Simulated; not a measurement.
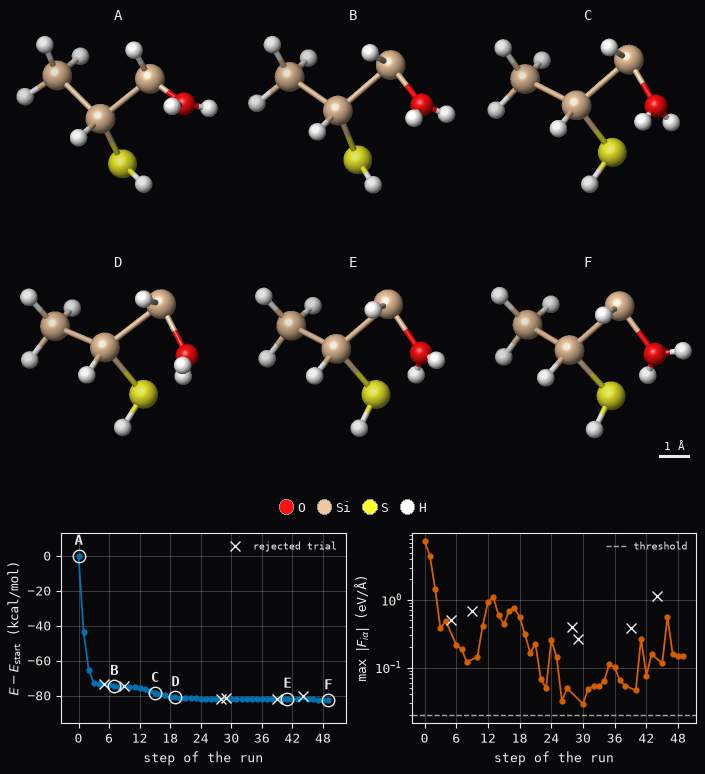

Frames of a relaxation of Si3H8SO, marked on the history of the run. A ball-and-stick model, seen at a tilt.

The run was meant to prepare an end point of a later path (hydrogen shift) calculation, from a guessed geometry; whether the relaxed structure still is that end point isn't judged here.

Computed with RKS r2SCAN-D4/6-31G.

Input file:
```yaml
crystal:
  periodic: [false, false, false]
  atoms:
    - { symbol: O, position_ang: [-2.0842, 0.2081, 1.901] }
    - { symbol: Si, position_ang: [-0.782, -0.5183, 1.3052] }
    - { symbol: Si, position_ang: [0.2328, 0.7608, -0.3301] }
    - { symbol: Si, position_ang: [1.9971, -0.5908, -1.1363] }
    - { symbol: S, position_ang: [-1.1411, 1.3303, -1.8594] }
    - { symbol: H, position_ang: [-2.9868, -0.1028, 1.6125] }
    - { symbol: H, position_ang: [0.1696, -0.7762, 2.4414] }
    - { symbol: H, position_ang: [-1.64052, 0.77875, 2.57747] }
    - { symbol: H, position_ang: [0.8278, 2.0316, 0.3057] }
    - { symbol: H, position_ang: [2.7072, 0.0867, -2.1722] }
    - { symbol: H, position_ang: [2.8527, -0.9796, -0.0226] }
    - { symbol: H, position_ang: [1.3697, -1.8434, -1.6833] }
    - { symbol: H, position_ang: [-1.9509, 2.1501, -1.0795] }
basis:
  gaussian: { orbitals: "6-31G" }
hamiltonian:
  xc: r2scan
  dispersion: d4
relax:
  f_tol: 0.02
  max_steps: 50
```

Command:
```bash
dft run input.yaml --threads 2 --pin off --max-ram 3072MiB --backend cpu --events-out ev --progress --plain --runs-dir out
```

Q: What happens along the run?

A: The relaxation stopped without meeting its thresholds, so the last structure isn't shown to be converged. It used up its limit of 50 steps. The energy falls by 82.7 kcal/mol in 43 accepted moves (49 points after the start). Largest force component: 7.3 eV/Å at the start, 0.15 eV/Å at the end. The line search rejected the trial steps at points 5, 9, 28, 29, 39, 44 of the run, counted from 0. The largest move after the best rigid fit is that of H8, 1.65 Å. Largest moves by element: H 1.65 Å, S 0.97 Å, Si 0.87 Å, O 0.16 Å. Near-neighbour distances that change, for instance: S5–H6 4.185 → 2.060 Å, O1–Si2 1.606 → 2.033 Å, Si3–S5 2.133 → 2.368 Å, Si2–Si3 2.311 → 2.491 Å. Bond angles that change, for instance: H6–O1–H8 141.5° → 114.2°, O1–Si2–Si3 111.6° → 86.2°, Si2–O1–H8 98.7° → 119.3°. Among other motions, groups turn about Si3–S5 by about 65°. The run took 3.9 min on 2 threads of Arm Neoverse V2, on a shared host, peak memory 0.19 GiB. From step 0 to 7: Si2 moves most (0.55 Å), energy −74.5 kcal/mol. From step 7 to 15: S5 moves most (0.78 Å), energy −4.01 kcal/mol. From step 15 to 19: H6 moves most (0.70 Å), energy −2.42 kcal/mol. From step 19 to 41: H8 moves most (0.75 Å), energy −0.90 kcal/mol. From step 41 to 49: H8 moves most (0.78 Å), energy −0.89 kcal/mol.

```csv
step,"E − E(0), kcal/mol","largest force component, eV/Å",note
0,0.00,7.3004,
1,-43.53,4.4922,
2,-65.46,1.4469,
3,-72.60,0.3789,
4,-73.62,0.4888,
5,-73.49,0.5051,rejected
6,-74.16,0.2161,
7,-74.52,0.1865,
8,-74.82,0.1208,
9,-74.75,0.6850,rejected
10,-75.07,0.1433,
12,-75.62,0.9232,
14,-77.66,0.6010,
16,-79.32,0.6847,
18,-80.62,0.5630,
20,-81.34,0.1651,
22,-81.63,0.0686,
24,-81.70,0.2523,
26,-81.75,0.0322,
28,-81.74,0.3906,rejected
31,-81.81,0.0486,
33,-81.82,0.0526,
35,-81.83,0.1140,
37,-81.83,0.0644,
39,-81.82,0.3881,rejected
41,-81.86,0.2680,
43,-81.90,0.1572,
45,-82.05,0.1157,
47,-82.40,0.1558,
49,-82.75,0.1460,
```
